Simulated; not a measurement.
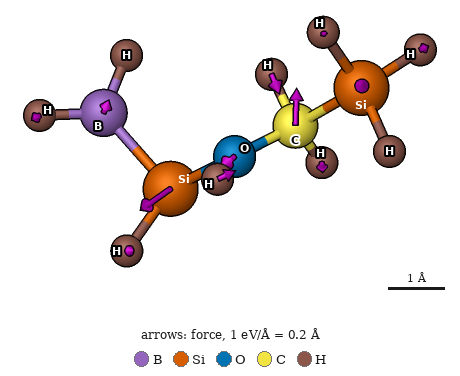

Starting geometry of CH9BOSi2 with the computed forces as purple arrows. The picture is a ball-and-stick view, seen at a tilt.

The run was meant to prepare an end point of a later path (hydrogen shift) calculation, from a guessed geometry; whether the relaxed structure still is that end point isn't judged here.

Level of theory: RKS PBE0-D4/def2-SVP. Set-up: no spin polarisation; force threshold 0.02 eV/Å; at most 50 steps.

### What follows when this structure is relaxed?

It isn't relaxed: the largest force vector, on a Si atom, is 4.81 eV/Å. The final displacements have little in common with the starting forces (cosine between the two patterns 0.21). An H atom moves most after the best rigid fit: 1.44 Å. Largest moves by element: H 1.44 Å, B 0.39 Å, Si 0.35 Å, O 0.24 Å, C 0.16 Å. Some distances before and after: C–Si 2.584 → 2.980 Å, O–Si 1.731 → 2.006 Å, C–H 1.189 → 1.104 Å, C–Si 1.834 → 1.905 Å. Among the angles between lasting bonds that change: C–O–H 143.5° → 111.0°, O–Si–H 109.3° → 92.5°, B–Si–O 110.1° → 96.0°. After 28 accepted moves (31 points after the start) the energy has fallen by 48.7 kcal/mol. The largest force component goes from 4.4 to 0.019 eV/Å. The line search rejected the trial steps at points 8, 22, 30 of the run, counted from 0. The forces were under the threshold at step 24 (counted from 0), but the run went on from there. Cost: 2.3 min on 2 threads of Arm Neoverse V1 (shared host), peak memory 0.29 GiB.
